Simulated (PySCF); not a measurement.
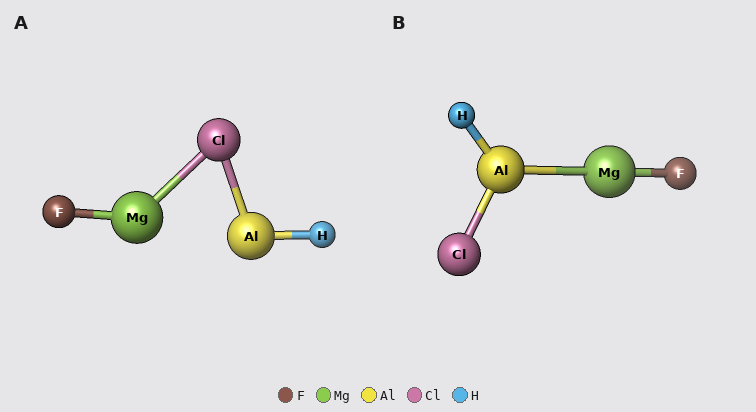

2 stationary structures of one formula. Geometries: PBE0-D4/def2-TZVP. Electronic energies: ωB97M-V/def2-TZVPP (PySCF 2.14.0), without zero-point energy. No frequency run is at hand to confirm each as a minimum.

> Which is lowest in energy, and by how much?

B is lowest (Cs); A lies 3.9 kcal/mol above it (Cs).

Time and hardware: two timed runs behind this (wB97M-V/def2-TZVPP; inputs of 5 atoms) took 3.2 min of wall time each, on 2 threads of Intel Xeon at 2.6 GHz. The hosts were shared with other jobs.
